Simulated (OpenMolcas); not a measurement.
# HOF (hypofluorous acid), step by step

Aim: a single-point energy (HF/aug-cc-pVDZ), then the energy (CASSCF(4,4)/aug-cc-pVDZ), then a single-point energy (CASPT2(4,4)/aug-cc-pVDZ) of HOF (hypofluorous acid). 

Program for the calculation: OpenMolcas 26.06.

### 1 The molecule

The species is HOF (3 atoms), meant as a singlet with charge 0. SMILES: `OF`. The shape is that of a GFN2-xTB optimisation.

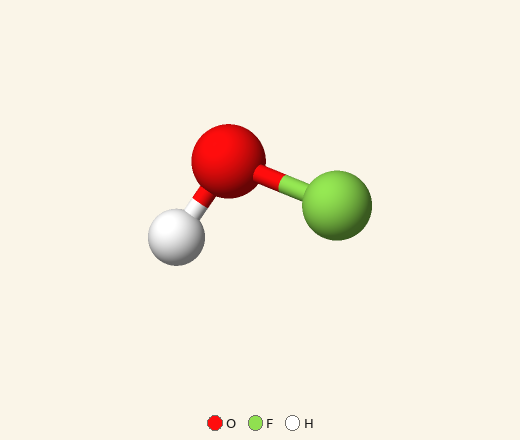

Viewed from a chosen angle; oxygen red, fluorine green, hydrogen white.

### 2 The energy at HF/aug-cc-pVDZ (run 1)

Contents of step1.inp:

```
&GATEWAY
COORD
3
bohr
O      0.78315920    -0.37254061     0.39457481
F     -0.40062194     1.92835213    -0.00910848
H     -0.38253726    -1.55581152    -0.38546633
BASIS=aug-cc-pVDZ
GROUP=NoSym
&SEWARD
&SCF
PRORBITALS=0
```

Run with:

```console
$ export MOLCAS_MEM=1860
$ pymolcas step1.inp > step1.log
```

Output:

```text
--- Start Module: gateway ---
[...]
--- Stop Module: gateway /rc=_RC_ALL_IS_WELL_ ---
--- Start Module: seward ---
[...]
      Basis functions           55
--- Stop Module: seward /rc=_RC_ALL_IS_WELL_ ---
--- Start Module: scf ---
[...]
       Convergence after  11 Iterations
[...]
::    Total SCF energy                               -174.7636240744
[...]
      Total spin, S                                     0.0000000000
[...]
      Total electronic charge=   18.000000
      Total            charge=   -0.000000
[...]
      Dipole Moment (debye):
      Origin of the operator (angstrom)=    0.0666    0.4279    0.0845
                   X= -8.5967E-01               Y= -1.8432E+00               Z= -6.8291E-01           Total=  2.1454E+00
      Quadrupole Moment (debye*angstrom):
[...]
--- Stop Module: scf /rc=_RC_ALL_IS_WELL_ ---
[...]
```

Run time: 1.6 s. Hardware: 1 thread of Intel Xeon 6975P-C (Granite Rapids), shared host; peak memory 0.39 GiB.

### 3 The energy at CASSCF(4,4)/aug-cc-pVDZ (run 2)

Contents of step2.inp:

```
&GATEWAY
  Coord
  3
  bohr
  O      0.78315920    -0.37254061     0.39457481
  F     -0.40062194     1.92835213    -0.00910848
  H     -0.38253726    -1.55581152    -0.38546633
  Basis
  aug-cc-pVDZ
  Group
  NoSym

&SEWARD

&RASSCF
  FileOrb
  $CurrDir/step1.ScfOrb
  Spin
  1
  Nactel
  4 0 0
  Inactive
  7
  Ras2
  4
  OrbListing
  Nothing
```

Run with:

```console
$ export MOLCAS_MEM=1860
$ pymolcas step2.inp > step2.log
```

Output:

```text
--- Start Module: gateway ---
[...]
--- Stop Module: gateway /rc=_RC_ALL_IS_WELL_ ---
--- Start Module: seward ---
[...]
      Basis functions           55
--- Stop Module: seward /rc=_RC_ALL_IS_WELL_ ---
--- Start Module: rasscf ---
[...]
      Number of active orbitals                  4
[...]
      Spin quantum number                      0.0
[...]
      Active orbitals                            4
[...]
      Number of CSFs                            20
[...]
      Number of root(s) required                 1
[...]
 ###    WARNING: Large orbital rotation.                                     ###
 ###############################################################################
      Molecular orbital  11 of symmetry 1 MO space 2  weight is    0.342421
[...]
      Convergence after 16 iterations
[...]
      printout of CI-coefficients larger than  0.05 for root  1
      energy=    -174.818970
      conf/sym  1111     Coeff  Weight
             1  2200  -0.98007 0.96053
            14  0202   0.19256 0.03708
      Natural orbitals and occupation numbers for root  1
      sym 1:   1.925649   1.995315   0.002785   0.076251
      ************************************************************************************************************************
      *                                                    Final results                                                     *
[...]
::    RASSCF root number  1 Total energy:   -174.81897034
[...]
      Total electronic charge=   18.000000
      Total            charge=   -0.000000
[...]
      Dipole Moment (debye):
      Origin of the operator (angstrom)=    0.0666    0.4279    0.0845
                   X= -9.5428E-01               Y= -1.6048E+00               Z= -7.0913E-01           Total=  1.9973E+00
      Quadrupole Moment (debye*angstrom):
[...]
--- Stop Module: rasscf /rc=_RC_ALL_IS_WELL_ ---
[...]
```

It took 2 s on 1 thread of Intel Xeon 6975P-C (Granite Rapids), shared host; peak memory 0.39 GiB.

### 4 A single-point energy at CASPT2(4,4)/aug-cc-pVDZ (ipea shift 0.25 Eh, pt2 variant SS) (run 3)

Contents of step3.inp:

```
&gateway
coord
3
bohr
O      0.78315920    -0.37254061     0.39457481
F     -0.40062194     1.92835213    -0.00910848
H     -0.38253726    -1.55581152    -0.38546633
basis=aug-cc-pVDZ
group=NoSym
&seward
&rasscf
fileorb=$CurrDir/step2.RasOrb
spin=1
nactel=4 0 0
inactive=7
ras2=4
orblisting=Nothing
&caspt2
imaginary=0.2
```

Run with:

```console
$ export MOLCAS_MEM=1860
$ pymolcas step3.inp > step3.log
```

Output:

```text
--- Start Module: gateway ---
[...]
--- Stop Module: gateway /rc=_RC_ALL_IS_WELL_ ---
[...]
      Basis functions           55
[...]
--- Start Module: rasscf ---
[...]
      Number of active orbitals                  4
[...]
      Spin quantum number                      0.0
[...]
      Active orbitals                            4
[...]
      Number of CSFs                            20
[...]
      Number of root(s) required                 1
[...]
      Convergence after  4 iterations
[...]
      printout of CI-coefficients larger than  0.05 for root  1
      energy=    -174.818970
      conf/sym  1111     Coeff  Weight
             1  2200  -0.98007 0.96053
            14  0202   0.19257 0.03708
      Natural orbitals and occupation numbers for root  1
      sym 1:   1.925647   1.995315   0.002785   0.076253
      ************************************************************************************************************************
      *                                                    Final results                                                     *
[...]
::    RASSCF root number  1 Total energy:   -174.81897034
[...]
      Total electronic charge=   18.000000
      Total            charge=   -0.000000
[...]
      Dipole Moment (debye):
      Origin of the operator (angstrom)=    0.0666    0.4279    0.0845
                   X= -9.5426E-01               Y= -1.6049E+00               Z= -7.0912E-01           Total=  1.9973E+00
      Quadrupole Moment (debye*angstrom):
[...]
--- Stop Module: rasscf /rc=_RC_ALL_IS_WELL_ ---
--- Start Module: caspt2 ---
[...]
      E2 (Variational):          -0.3573495981
      Total energy:            -175.1763199408
[...]
      Reference weight:           0.92338
[...]
::    CASPT2 Root  1     Total energy:   -175.17631994
[...]
--- Stop Module: caspt2 /rc=_RC_ALL_IS_WELL_ ---
[...]
```

Wall time 1.7 s (1 thread of Intel Xeon 6975P-C (Granite Rapids), shared host); peak memory 0.39 GiB.

### 5 Outcome

```
                                                      quantity          value
                           run 1, HF/aug-cc-pVDZ: total energy  -174.76362 Eh
                          run 1, HF/aug-cc-pVDZ: dipole moment         2.15 D
                            run 1, HF/aug-cc-pVDZ: HOMO energy      -14.61 eV
                            run 1, HF/aug-cc-pVDZ: LUMO energy        0.94 eV
                          run 1, HF/aug-cc-pVDZ: HOMO–LUMO gap       15.55 eV
                  run 2, CASSCF(4,4)/aug-cc-pVDZ: total energy  -174.81897 Eh
run 2, CASSCF(4,4)/aug-cc-pVDZ: dipole moment (CASSCF density)         2.00 D
                  run 3, CASPT2(4,4)/aug-cc-pVDZ: total energy  -175.17632 Eh
run 3, CASPT2(4,4)/aug-cc-pVDZ: dipole moment (CASSCF density)         2.00 D
```

In words: Mulliken charges (run 3, CASPT2(4,4)/aug-cc-pVDZ) of the CASSCF density run from -0.28 on F2 to +0.26 on H3; in a basis this large or diffuse they mean little.
